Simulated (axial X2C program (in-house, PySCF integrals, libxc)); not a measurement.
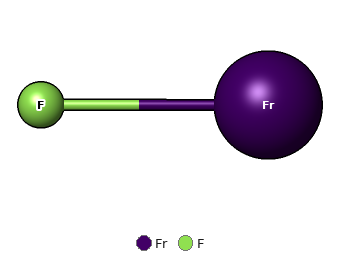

Fig. 1: The molecule at the reference distance of 2.393 Å.

**FrF⁺: relativistic diatomic calculation**

- system: FrF⁺. The reference is closed-shell FrF; the roots are the vertical energies to take an electron from it, which leaves states of FrF⁺. The distance is the PBE0 minimum at charge 0.
- method: EOM-IP-CCSD, two-component X2C with atomic mean-field Coulomb and Gaunt terms, Fr dyall-cv3z, F dyall-av3z (cores contracted) (axial X2C program (in-house, PySCF integrals, libxc))

**The program's output**
```
two-component X2C + atomic mean field  HF
basis functions 235  fitting functions 1200  grid points 5082
iter        total energy     max residual
   1     -24373.582333171     1.23e+00
   2     -24373.617887983     1.10e-02
   3     -24373.618413128     2.85e-02
   4     -24373.618585326     2.13e-03
   5     -24373.618588732     4.65e-04
   6     -24373.618589005     9.87e-05
   7     -24373.618589024     3.53e-05
   8     -24373.618589028     6.97e-06
   9     -24373.618589028     9.92e-07
converged
one-electron -33533.60125908  Coulomb 9454.41853816  exact exchange -442.60496052  xc functional 0.00000000  nuclear repulsion 173.14908322  atomic mean-field constant -24.97999081
correlated 16  virtual 294  natural virtual 88  E(MP2) -0.439344806  MP2 remainder -0.030540677
iter   CCSD correlation   residual
   1     -0.407224794   1.09e-01
   2     -0.415244085   4.01e-02
   3     -0.417127730   1.15e-02
   4     -0.417153236   3.43e-03
   5     -0.417149055   9.16e-04
   6     -0.417157143   2.69e-04
   7     -0.417156722   7.66e-05
   8     -0.417155898   2.43e-05
   9     -0.417156503   8.20e-06
  10     -0.417156308   2.09e-06
  11     -0.417156344   6.93e-07
  12     -0.417156341   2.63e-07
(T) -0.012146517739219398  T1 0.0142  D1 0.0228  max T2 0.049
EOM-IP-CCSD roots
2*Omega      energy/Eh   energy/eV  one-particle weight
    1       0.34285131      9.3295      0.934
    1       0.36324277      9.8843      0.929
    1       0.55088780     14.9904      0.963
    1       0.72847214     19.8227      0.957
    3       0.36068574      9.8148      0.929
    3       0.55145793     15.0059      0.971
    3       1.04480636     28.4306      0.000  not converged
    5       1.05358696     28.6696      0.000
```

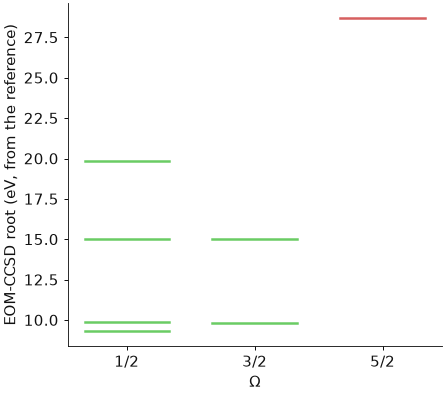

Fig. 2: EOM-CCSD roots by Ω at 2.39 Å; roots whose one-particle weight is under 0.8 have the second colour. The lowest has Ω = 1/2 and lies at 9.329 eV, with one-particle weight 0.93. 1 of the 7 roots are less well described at this level.

**Input file**
```
{"zs": [87, 9], "q": 1, "bas": ["dyall-cv3z", "dyall-av3z"], "r0": 2.87, "eom": "ip", "rq": 0, "thr": -2.0, "nmax": 95, "grid": [1, 0.96, 1.045, 0.92, 1.09, 1.15]}
```

The line is the task of a batch: nuclear charges, charge, bases, a first guess of the distance and further settings. This report covers the levels named above. The log is that of the reference distance 2.393 Å.

The run was one of a batch that the task file lists, launched with:
```bash
python <driver script> task.json out
```

**Key numbers**

- outcome: converged
- HF energy of the reference FrF: −24373.61859 hartree
- MP2 energy of the reference FrF: −24374.05793 hartree
- CCSD energy of the reference FrF (with the MP2 share of the virtual spinors left out of the coupled-cluster step): −24374.06629 hartree
- CCSD(T) energy of the reference FrF: −24374.07843 hartree
- T1 diagnostic (spinor form; for a closed shell √2 times the usual value): 0.014
- hardware: 1 thread of Arm Neoverse V1, 24 GiB of memory available, shared host
- wall time: 11 s
- peak memory: 1 GiB

**Remarks**

To bear in mind: some roots did not converge.
